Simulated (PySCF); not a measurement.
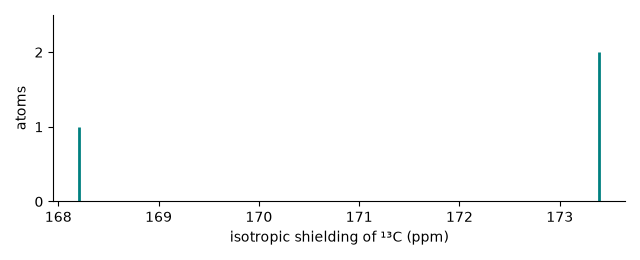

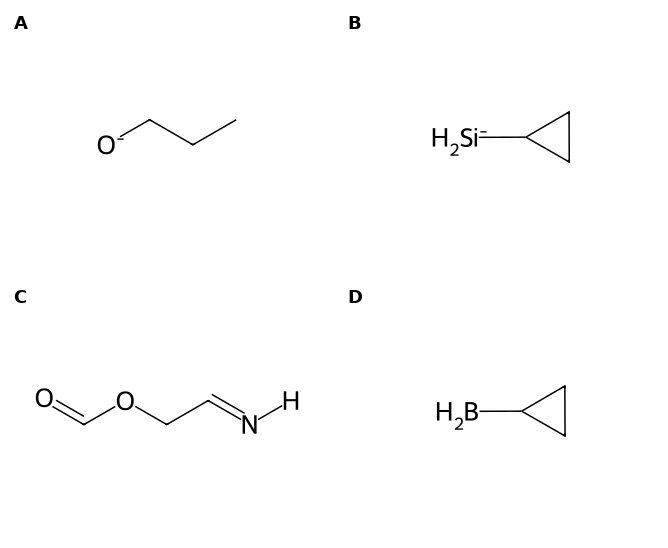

The sticks are computed shieldings of one of the molecules, for one fixed geometry (GFN2-xTB) with near-equal lines merged to their mean. Low shielding means a high chemical shift. Method: GIAO PBE0/pcSseg-1 NMR shielding, non-relativistic, gas phase (PySCF 2.14.0).

### Which molecule gives this pattern?

D, `BC1CC1`. Its 3 C atoms give lines at 168.2, 173.4 (2 atoms) ppm.

The geometry is semi-empirical. Around B such bond lengths and angles can be off by a tenth of an ångström or more and by several degrees, and values that hang on the shape move with them.

Timing: 4 timed runs behind this (PBE0/pcSseg-1 NMR shielding; inputs of 11 atoms) took 5.7 to 11 s of wall time each, on one thread (processor not recorded).
